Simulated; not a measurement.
# Distances in amorphous 74TiO₂–26ZrO₂ (mol %)

Amorphous 74TiO₂–26ZrO₂ (mol %) at 3.95 g/cm³. 105 atoms were held at 4000 K as a melt, then quenched to 300 K at 50 K/ps, with the pair potential of Pedone and co-workers (2006), and the energy was minimised. g(r) compares the number of pairs at each distance with that of a uniform spread of atoms; distances are smeared by 0.09 Å.

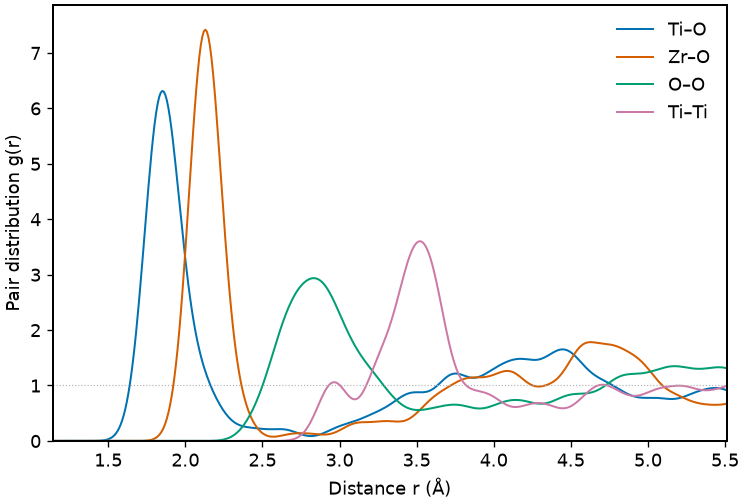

g(r) of Ti–O peaks at 1.9 Å. Counted to 2.6 Å, a Ti atom has 5.0 O neighbours on average, and 0.1 Å more makes that 5.2. The Zr–O bonds average 2.15 Å, with a spread of 0.07 Å. Any cutoff between 2.40 and 2.68 Å counts the same neighbours: 6.11 for each Zr atom on average. Beyond 5.5 Å, half the width of the box, the cell's own copies would show.

Values given without a source come from calculations.

The run (SCF, PBE, Zr9Ti26O70, 105 atoms, k-mesh 1×1×1, cutoff 420 eV) took 47 s on 4 threads of Arm Neoverse V1, shared host.
